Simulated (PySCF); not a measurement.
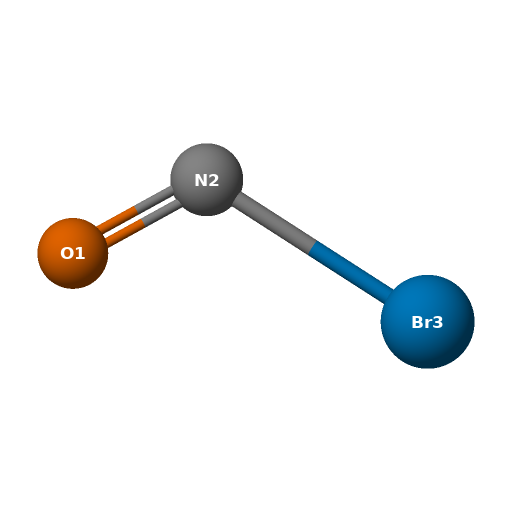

The computed structure is the end point of a GFN2-xTB optimisation. No frequency run is at hand to confirm it as a minimum. Properties computed with delta-SCF UKS SCAN, pcX-2 on the ionised atom, pcseg-1 elsewhere, spin-free X2C (PySCF 2.14.0).

Give the core-electron binding energies (to vacuum) of O1 1s, N2 1s.

```
atom  level  binding energy (eV)
  O1     1s                541.7
  N2     1s                410.4
```

The geometry is semi-empirical. Around Br such bond lengths and angles can be off by a tenth of an ångström or more and by several degrees, and values that hang on the shape move with them.

The PySCF run behind this (3 atoms in its input) took 2.6 s of wall time on one thread (processor not recorded).
